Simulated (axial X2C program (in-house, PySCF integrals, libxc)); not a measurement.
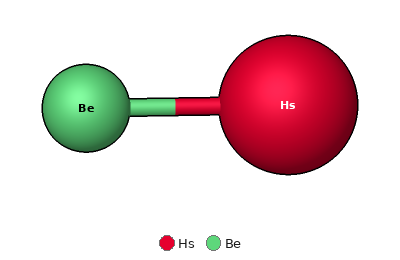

Figure 1. The molecule at the reference distance of 2.145 Å.

**Relativistic diatomic calculation for HsBe**

HsBe, single determinant with Ω = 3 (not the lowest found). The distance is the PBE0 minimum at charge 0. Computed at this level: expectation values, HF and Kohn-Sham, two-component X2C with atomic mean-field Coulomb and Gaunt terms, Hs dyall-cv3z, Be dyall-cv3z (cores contracted) (axial X2C program (in-house, PySCF integrals, libxc)).

**Output**
```
two-component X2C + atomic mean field  PBE0
basis functions 275  fitting functions 1190  grid points 5081
iter        total energy     max residual
   1     -42791.075832760     8.78e-06
   2     -42791.075832772     8.57e-06
   3     -42791.075832775     6.25e-06
   4     -42791.075832783     3.38e-06
   5     -42791.075832785     1.97e-06
   6     -42791.075832786     6.54e-07
converged
one-electron -57795.86238691  Coulomb 15624.02463754  exact exchange -164.38067618  xc functional -506.85403192  nuclear repulsion 106.57555017  atomic mean-field constant -54.57892549
```

**Expectation values by level of theory**

```tsv
quantity	PBE0	HF	BHandHLYP	TPSSh	r2SCAN
effective field for an electron dipole moment (GV/cm)	−63.5	920	148	−101	−120
field gradient at the first nucleus (a.u.)	−9.82	−3.50	−10.3	−9.64	−10.8
field gradient at the second nucleus (a.u.)	−0.0953	−0.106	−0.106	−0.0876	−0.0921
A∥/gI, first nucleus (MHz)	1520	1590	1370	1350	2420
A∥/gI, second nucleus (MHz)	36.9	30.7	36.8	37.2	39.6
```

Each column comes from one determinant with 2 or more unpaired spinors, which can mix states, in a basis with contracted cores. The levels disagree widely: the effective field runs from −120 to 920 GV/cm and the field gradient at the first nucleus runs from −10.8 to −3.50 a.u. They may not all have settled in the same state, and these values aren't reliable properties of the molecule.

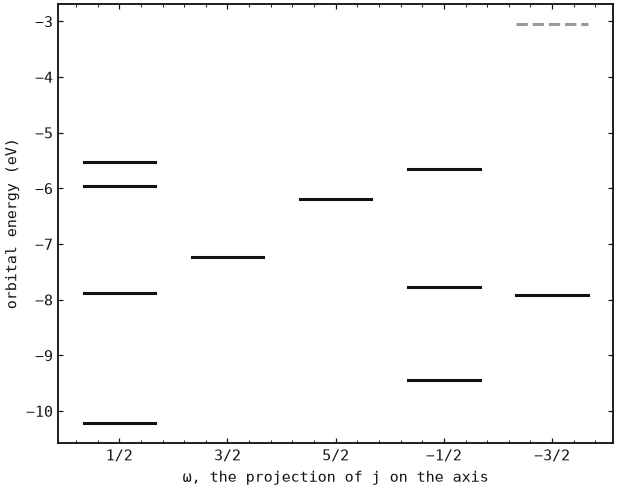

Figure 2. Orbital energies (PBE0) near the frontier at 2.15 Å, filled (solid) and empty (dashed). The highest filled spinor (1/2; 39 % Hs d, 27 % Be p) lies at −5.53 eV, the lowest empty one (−3/2; 72 % Hs d, 23 % Be p) at −3.05 eV.

**Input**
```
{"zs": [108, 4], "q": 0, "bas": ["dyall-cv3z", "dyall-cv3z"], "r0": 2.36, "levels": ["PBE0", "HF", "BHandHLYP", "TPSSh", "r2SCAN"], "nst": 3}
```

The line is the task of a batch: nuclear charges, charge, bases, the levels to run, a first guess of the distance and further settings. This report covers the levels named above. The log is that of the reference distance, started from orbitals converged before.

The run was one of a batch that the task file lists, launched with:
```bash
python <driver script> task.json out
```

**Results in brief**

```
   quantity                                                                 value
    outcome                       converged; the levels of theory disagree widely
   hardware  1 thread of Arm Neoverse N1, 60 GiB of memory available, shared host
  wall time                                                                  20 s
peak memory                                                              0.54 GiB
```
